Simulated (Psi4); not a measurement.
# C2F6O (SMILES FC(F)(F)OC(F)(F)F) at BLYP/def2-SVP

Aim: the vertical ionisation energy of C2F6O at BLYP/def2-SVP, from 2 runs. 

Program for the calculation: Psi4 1.11.

**1. The system as given**

C2F6O: 9 atoms, total charge 0, spin state singlet. As SMILES, `FC(F)(F)OC(F)(F)F`. The shape is that of a PBE0-D4/def2-TZVP optimisation.

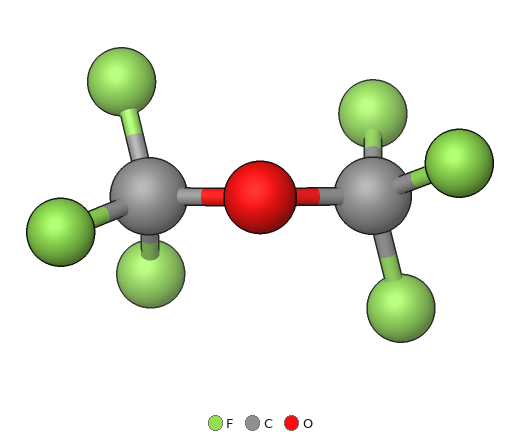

The structure, seen from a chosen angle (fluorine green, carbon grey, oxygen red).

**2. Energy and forces at BLYP/def2-SVP**

The input, calc.inp:

```
memory 2.2 GB

molecule system {
  0 1
  F
  C 1 1.316353
  F 2 1.325271 1 109.37212
  F 2 1.324155 1 108.863 3 118.15635
  O 2 1.371201 1 106.5134 4 120.23872
  C 5 1.371206 2 120.08309 1 163.3939
  F 6 1.316355 5 106.51393 2 163.3853
  F 6 1.324161 7 108.8632 5 -120.23865
  F 6 1.325273 7 109.37174 8 -118.15587
  units angstrom
  symmetry c1
}

set globals {
  puream true
  e_convergence 1e-09
  d_convergence 1e-08
  scf_type pk
  dft_radial_points 99
  dft_spherical_points 590
}

e_tot, wfn = gradient('blyp/def2-SVP', return_wfn=True)
oeprop(wfn, 'WIBERG_LOWDIN_INDICES', 'MAYER_INDICES', 'DIPOLE', title='BLYP')
```

Command:

```console
$ psi4 -n 1 calc.inp calc.out
```

calc.out:

```text
Psi4 1.11 release

gradient() will perform analytic gradient computation.

   => Loading Basis Set <=

    Name: DEF2-SVP
    Role: ORBITAL
    Keyword: BASIS

         ---------------------------------------------------------
                                   SCF
                              RKS Reference
                        1 Threads,   2098 MiB Core
         ---------------------------------------------------------

  ==> Geometry <==

    Molecular point group: c1
    Full point group: C1

    Geometry (in Angstrom), charge = 0, multiplicity = 1:

       Center              X                  Y                   Z               Mass
    ------------   -----------------  -----------------  -----------------  -----------------
         F            0.752282214185    -0.239915607899    -2.207760008554    18.998403162730
         C            0.752282214185    -0.239915607899    -0.891407008554    12.000000000000
         F            0.752282214185    -1.490155297083    -0.451811804951    18.998403162730
         F            1.857041808131     0.351368107651    -0.463299228509    18.998403162730
         O           -0.367375755488     0.449035381247    -0.501657412142    15.994914619570
         C           -0.831065281356     0.336210845469     0.783826365338    12.000000000000
         F           -1.655732307566     1.344456130381     0.973974274506    18.998403162730
         F           -1.492421137432    -0.797146762083     0.961340643524    18.998403162730
         F            0.145605840422     0.392523626995     1.677857077926    18.998403162730

  Running in c1 symmetry.

  Rotational constants: A =      0.09933  B =      0.03991  C =      0.03942 [cm^-1]
  Rotational constants: A =   2977.98293  B =   1196.40866  C =   1181.91588 [MHz]
  Nuclear repulsion =  565.577128226668492

  Charge       = 0
  Multiplicity = 1
  Electrons    = 74
  Nalpha       = 37
  Nbeta        = 37

  ==> Algorithm <==

  SCF Algorithm Type is PK.
  DIIS enabled.
  MOM disabled.
  Fractional occupation disabled.
  Guess Type is SAD.
  Energy threshold   = 1.00e-09
  Density threshold  = 1.00e-08
  Integral threshold = 1.00e-12

  ==> Primary Basis <==

  Basis Set: DEF2-SVP
    Blend: DEF2-SVP
    Number of shells: 54
    Number of basis functions: 126
    Number of Cartesian functions: 135
    Spherical Harmonics?: true
    Max angular momentum: 2

  ==> DFT Potential <==

   => LibXC <=

    Version 7.1.2

   => Composite Functional: BLYP <=

    BLYP GGA Exchange-Correlation Functional

    Deriv               =              1
    GGA                 =           TRUE
    Meta                =          FALSE

    Exchange Hybrid     =          FALSE
    MP2 Hybrid          =          FALSE

   => Exchange Functionals <=

    1.0000     XC_GGA_X_B88

   => Correlation Functionals <=

    1.0000     XC_GGA_C_LYP

   => LibXC Density Thresholds  <==

    XC_GGA_C_LYP:  1.00E-14
    XC_GGA_X_B88:  1.00E-15

   => Molecular Quadrature <=

    Radial Scheme          =       TREUTLER
    Pruning Scheme         =           NONE
    Nuclear Scheme         =       TREUTLER

    Blocking Scheme        =         OCTREE
    BS radius alpha        =              1
    Pruning alpha          =              1
    Radial Points          =             99
    Spherical Points       =            590
    Total Points           =         495010
    Total Blocks           =           3551
    Max Points             =            256
    Max Functions          =            121
    Weights Tolerance      =       1.00E-15

  ==> Integral Setup <==

  Using in-core PK algorithm.
   Calculation information:
      Number of atoms:                   9
      Number of AO shells:              54
      Number of primitives:            108
      Number of atomic orbitals:       135
      Number of basis functions:       126

      Integral cutoff                 1.00e-12
      Number of threads:                 1

  Performing in-core PK
  Using 64024002 doubles for integral storage.
  We computed 847104 shell quartets total.
  Whereas there are 1103355 unique shell quartets.

  ==> DiskJK: Disk-Based J/K Matrices <==

    J tasked:                  Yes
    K tasked:                   No
    wK tasked:                  No
    Memory [MiB]:             1416
    Schwarz Cutoff:          1E-12

  Cached 11.1% of DFT collocation blocks in 0.141 [GiB].

  Minimum eigenvalue in the overlap matrix is 8.0984030350E-03.
  Reciprocal condition number of the overlap matrix is 1.8071141987E-03.
    Using symmetric orthogonalization.

  ==> Pre-Iterations <==

  SCF Guess: Superposition of Atomic Densities via on-the-fly atomic UHF (no occupation information).

   -------------------------
    Irrep   Nso     Nmo
   -------------------------
     A        126     126
   -------------------------
    Total     126     126
   -------------------------

  ==> Iterations <==

                        Total Energy        Delta E     RMS |[F,P]|

   @RKS iter SAD:  -749.94003586042402   -7.49940e+02   0.00000e+00
   @RKS iter   1:  -749.64092732456174    2.99109e-01   6.65353e-03 DIIS/ADIIS
   @RKS iter   2:  -749.25914858288002    3.81779e-01   1.08184e-02 DIIS/ADIIS
   @RKS iter   3:  -749.85341761997483   -5.94269e-01   8.25002e-04 DIIS/ADIIS
   @RKS iter   4:  -749.85730845266471   -3.89083e-03   2.53707e-04 DIIS/ADIIS
   @RKS iter   5:  -749.85750892188423   -2.00469e-04   1.46968e-04 DIIS/ADIIS
   @RKS iter   6:  -749.85762535955644   -1.16438e-04   1.22039e-05 DIIS
   @RKS iter   7:  -749.85762578121626   -4.21660e-07   8.45103e-06 DIIS
   @RKS iter   8:  -749.85762614325597   -3.62040e-07   7.01855e-07 DIIS
   @RKS iter   9:  -749.85762614617465   -2.91868e-09   7.91188e-08 DIIS
   @RKS iter  10:  -749.85762614620478   -3.01270e-11   1.98229e-08 DIIS
   @RKS iter  11:  -749.85762614620614   -1.36424e-12   1.31958e-08 DIIS
   @RKS iter  12:  -749.85762614620626   -1.13687e-13   4.84478e-10 DIIS
  Energy and wave function converged.

  ==> Post-Iterations <==

   Electrons on quadrature grid:
      Ntotal   =   73.9999992576 ; deviation = -7.424e-07

    Orbital Energies [Eh]
    ---------------------

    Doubly Occupied:

       1A    -24.351560     2A    -24.351476     3A    -24.347977
       4A    -24.347943     5A    -24.346241     6A    -24.346138
       7A    -18.873984     8A    -10.237375     9A    -10.237346
      10A     -1.241373    11A     -1.224683    12A     -1.135464
      13A     -1.132989    14A     -1.130429    15A     -1.127412
      16A     -1.026125    17A     -0.708889    18A     -0.621596
      19A     -0.596748    20A     -0.574342    21A     -0.570720
      22A     -0.554554    23A     -0.549301    24A     -0.469520
      25A     -0.433811    26A     -0.430924    27A     -0.424699
      28A     -0.422270    29A     -0.407756    30A     -0.407499
      31A     -0.393492    32A     -0.380051    33A     -0.379735
      34A     -0.364670    35A     -0.363990    36A     -0.359478
      37A     -0.327381

    Virtual:

      38A      0.099949    39A      0.107811    40A      0.112619
      41A      0.130373    42A      0.155673    43A      0.160996
      44A      0.170386    45A      0.257632    46A      0.266477
      47A      0.311373    48A      0.355203    49A      0.370222
      50A      0.407589    51A      0.427330    52A      0.455799
      53A      0.571528    54A      0.831080    55A      0.875317
      56A      0.956943    57A      0.964386    58A      0.979928
      59A      0.992518    60A      1.009160    61A      1.016908
      62A      1.079363    63A      1.087494    64A      1.155535
      65A      1.161690    66A      1.206933    67A      1.228880
      68A      1.234770    69A      1.267011    70A      1.296274
      71A      1.338459    72A      1.348879    73A      1.363340
      74A      1.395470    75A      1.438281    76A      1.458028
      77A      1.492874    78A      1.530680    79A      1.602378
      80A      1.660124    81A      1.697267    82A      1.716000
      83A      1.740692    84A      1.810819    85A      1.817765
      86A      1.839846    87A      1.856084    88A      1.892787
      89A      1.894837    90A      1.985905    91A      2.101695
      92A      2.583797    93A      2.625847    94A      2.642502
      95A      2.889040    96A      2.890102    97A      2.909234
      98A      2.920350    99A      2.923308   100A      2.927033
     101A      2.930332   102A      2.932544   103A      2.932810
     104A      2.938969   105A      2.939069   106A      2.947316
     107A      2.948741   108A      2.958367   109A      2.978806
     110A      3.022441   111A      3.096370   112A      3.161645
     113A      3.185014   114A      3.185015   115A      3.328537
     116A      3.365496   117A      3.453059   118A      3.481644
     119A      3.496721   120A      3.545280   121A      3.614790
     122A      3.633245   123A      3.729414   124A      3.755832
     125A      3.763478   126A      3.773018

    Final Occupation by Irrep:
              A
    DOCC [    37 ]
    NA   [    37 ]
    NB   [    37 ]

  @RKS Final Energy:  -749.85762614620626

   => Energetics <=

    Nuclear Repulsion Energy =            565.5771282266684921
    One-Electron Energy =               -2165.4719155814509577
    Two-Electron Energy =                 932.2424458149948805
    DFT Exchange-Correlation Energy =     -82.2052846064186156
    Empirical Dispersion Energy =           0.0000000000000000
    VV10 Nonlocal Energy =                  0.0000000000000000
    Total Energy =                       -749.8576261462062575

Computation Completed

Properties will be evaluated at   0.000000,   0.000000,   0.000000 [a0]

Properties computed using the SCF density matrix

 Multipole Moments:

 ------------------------------------------------------------------------------------
     Multipole            Electronic (a.u.)      Nuclear  (a.u.)        Total (a.u.)
 ------------------------------------------------------------------------------------

 L = 1.  Multiply by 2.5417464519 to convert [e a0] to [Debye]
 Dipole X            :          0.3576537           -0.3404847            0.0171689
 Dipole Y            :         -0.4371408            0.4161673           -0.0209735
 Dipole Z            :          0.4883765           -0.4649380            0.0234386
 Magnitude           :                                                    0.0358333

 ------------------------------------------------------------------------------------

	total time  =         25 seconds =       0.42 minutes

         ------------------------------------------------------------
                                   SCF GRAD
         ------------------------------------------------------------

  ==> Geometry <==

    Molecular point group: c1
    Full point group: C1

    Geometry (in Angstrom), charge = 0, multiplicity = 1:

       Center              X                  Y                   Z               Mass
    ------------   -----------------  -----------------  -----------------  -----------------
         F            0.752282214185    -0.239915607899    -2.207760008554    18.998403162730
         C            0.752282214185    -0.239915607899    -0.891407008554    12.000000000000
         F            0.752282214185    -1.490155297083    -0.451811804951    18.998403162730
         F            1.857041808131     0.351368107651    -0.463299228509    18.998403162730
         O           -0.367375755488     0.449035381247    -0.501657412142    15.994914619570
         C           -0.831065281356     0.336210845469     0.783826365338    12.000000000000
         F           -1.655732307566     1.344456130381     0.973974274506    18.998403162730
         F           -1.492421137432    -0.797146762083     0.961340643524    18.998403162730
         F            0.145605840422     0.392523626995     1.677857077926    18.998403162730

  Nuclear repulsion =  565.577128226668492

  ==> Basis Set <==

  Basis Set: DEF2-SVP
    Blend: DEF2-SVP
    Number of shells: 54
    Number of basis functions: 126
    Number of Cartesian functions: 135
    Spherical Harmonics?: true
    Max angular momentum: 2

  ==> DirectJKGrad: Integral-Direct SCF Gradients <==

    Gradient:                    1
    J tasked:                  Yes
    K tasked:                   No
    wK tasked:                  No
    Integrals threads:           1
    Schwarz Cutoff:          1E-12

  ==> DFT Potential <==

   => LibXC <=

    Version 7.1.2

   => Composite Functional: BLYP <=

    BLYP GGA Exchange-Correlation Functional

    Deriv               =              1
    GGA                 =           TRUE
    Meta                =          FALSE

    Exchange Hybrid     =          FALSE
    MP2 Hybrid          =          FALSE

   => Exchange Functionals <=

    1.0000     XC_GGA_X_B88

   => Correlation Functionals <=

    1.0000     XC_GGA_C_LYP

   => LibXC Density Thresholds  <==

    XC_GGA_C_LYP:  1.00E-14
    XC_GGA_X_B88:  1.00E-15

   => Molecular Quadrature <=

    Radial Scheme          =       TREUTLER
    Pruning Scheme         =           NONE
    Nuclear Scheme         =       TREUTLER

    Blocking Scheme        =         OCTREE
    BS radius alpha        =              1
    Pruning alpha          =              1
    Radial Points          =             99
    Spherical Points       =            590
    Total Points           =         495010
    Total Blocks           =           3551
    Max Points             =            256
    Max Functions          =            121
    Weights Tolerance      =       1.00E-15

  -Total Gradient:
     Atom            X                  Y                   Z
    ------   -----------------  -----------------  -----------------
       1        0.000091474215     0.000207991278     0.024742309446
       2        0.001310167166    -0.002489245501     0.002461315997
       3        0.000554652654     0.023439736766    -0.008296724549
       4       -0.020322897678    -0.011205624987    -0.008436095739
       5        0.007448785076    -0.009103296811     0.010164428832
       6        0.002229371361    -0.001834485165     0.002371006381
       7        0.015333764980    -0.019064700955    -0.003674036126
       8        0.011996799740     0.021376708654    -0.002931208851
       9       -0.018643794846    -0.001324596939    -0.016403726310

	total time  =         11 seconds =       0.18 minutes

Properties will be evaluated at   0.000000,   0.000000,   0.000000 [a0]

Properties computed using the BLYP density matrix

 Multipole Moments:

 ------------------------------------------------------------------------------------
     Multipole            Electronic (a.u.)      Nuclear  (a.u.)        Total (a.u.)
 ------------------------------------------------------------------------------------

 L = 1.  Multiply by 2.5417464519 to convert [e a0] to [Debye]
 Dipole X            :          0.3576537           -0.3404847            0.0171689
 Dipole Y            :         -0.4371408            0.4161673           -0.0209735
 Dipole Z            :          0.4883765           -0.4649380            0.0234386
 Magnitude           :                                                    0.0358333

 ------------------------------------------------------------------------------------

  Mayer Bond Indices:

  Irrep: 1 Size: 9 x 9

                 1                   2                   3                   4                   5

    1     0.00000000000000     1.22916015848880     0.01451309036168     0.01429152090895    -0.00039673952825
    2     1.22916015848880     0.00000000000000     1.18554186225824     1.22654004908912     1.06856976524433
    3     0.01451309036168     1.18554186225824     0.00000000000000     0.01363624982451     0.01004855937517
    4     0.01429152090895     1.22654004908912     0.01363624982451     0.00000000000000     0.00876406692888
    5    -0.00039673952825     1.06856976524433     0.01004855937517     0.00876406692888     0.00000000000000
    6     0.01375527084165     0.04611953843913     0.02734692420265     0.00146707271001     1.06856442298797
    7     0.00125303806538     0.01375389512647     0.00069218453154     0.00024996804319    -0.00039548906490
    8     0.00025014839502     0.00146615914778     0.00197800901169     0.00048600141178     0.00876381827867
    9     0.00069204084454     0.02734956912892    -0.00025519953841     0.00197902202262     0.01005023719315

                 6                   7                   8                   9

    1     0.01375527084165     0.00125303806538     0.00025014839502     0.00069204084454
    2     0.04611953843913     0.01375389512647     0.00146615914778     0.02734956912892
    3     0.02734692420265     0.00069218453154     0.00197800901169    -0.00025519953841
    4     0.00146707271001     0.00024996804319     0.00048600141178     0.00197902202262
    5     1.06856442298797    -0.00039548906490     0.00876381827867     0.01005023719315
    6     0.00000000000000     1.22916036497785     1.22653907019792     1.18553459744868
    7     1.22916036497785     0.00000000000000     0.01429235298528     0.01451298966240
    8     1.22653907019792     0.01429235298528     0.00000000000000     0.01363653615625
    9     1.18553459744868     0.01451298966240     0.01363653615625     0.00000000000000

  Atomic Valences:

 #  #
 Irrep: 1
      1:    1.273518528377761
      2:    4.798500996922793
      3:    1.253501680027073
      4:    1.267413950939073
      5:    2.173968641415025
      6:    4.798487261805866
      7:    1.273519304327210
      8:    1.267412095584407
      9:    1.253499792918159

  Wiberg Bond Indices using Orthogonal Lowdin Orbitals:

  Irrep: 1 Size: 9 x 9

                 1                   2                   3                   4                   5

    1     0.00000000000000     1.39234474932829     0.07421792595962     0.07601381479563     0.06760483504061
    2     1.39234474932829     0.00000000000000     1.36727743178024     1.37755451855630     1.22973962289732
    3     0.07421792595962     1.36727743178024     0.00000000000000     0.07614155168123     0.07222146336572
    4     0.07601381479563     1.37755451855630     0.07614155168123     0.00000000000000     0.07171444116175
    5     0.06760483504061     1.22973962289732     0.07222146336572     0.07171444116175     0.00000000000000
    6     0.01662193960805     0.08397802881908     0.01940831971622     0.00885307630331     1.22973371320243
    7     0.00196747502878     0.01662077538089     0.00136008981691     0.00087042657795     0.06760445470553
    8     0.00087062318926     0.00885210149907     0.00461105809440     0.00132167519870     0.07171442237157
    9     0.00135997860296     0.01941074089318     0.00277340302123     0.00461311316722     0.07222034658391

                 6                   7                   8                   9

    1     0.01662193960805     0.00196747502878     0.00087062318926     0.00135997860296
    2     0.08397802881908     0.01662077538089     0.00885210149907     0.01941074089318
    3     0.01940831971622     0.00136008981691     0.00461105809440     0.00277340302123
    4     0.00885307630331     0.00087042657795     0.00132167519870     0.00461311316722
    5     1.22973371320243     0.06760445470553     0.07171442237157     0.07222034658391
    6     0.00000000000000     1.39234413287291     1.37754787826557     1.36727346996544
    7     1.39234413287291     0.00000000000000     0.07601371503069     0.07421830926034
    8     1.37754787826557     0.07601371503069     0.00000000000000     0.07614164140007
    9     1.36727346996544     0.07421830926034     0.07614164140007     0.00000000000000

  Atomic Valences:

 #  #
 Irrep: 1
      1:    1.631001341553193
      2:    5.495777969154360
      3:    1.618011243435558
      4:    1.617082617442086
      5:    2.882553299328834
      6:    5.495760558753011
      7:    1.630999378673994
      8:    1.617073115049329
      9:    1.618011002894340

    Psi4 run time: 0:00:36.22
```

Wall time 37 s (1 thread of Intel Xeon Platinum 8375C at 2.90GHz (Ice Lake), shared host); peak memory 0.87 GiB.

(Part 1 of 2 ends here.)
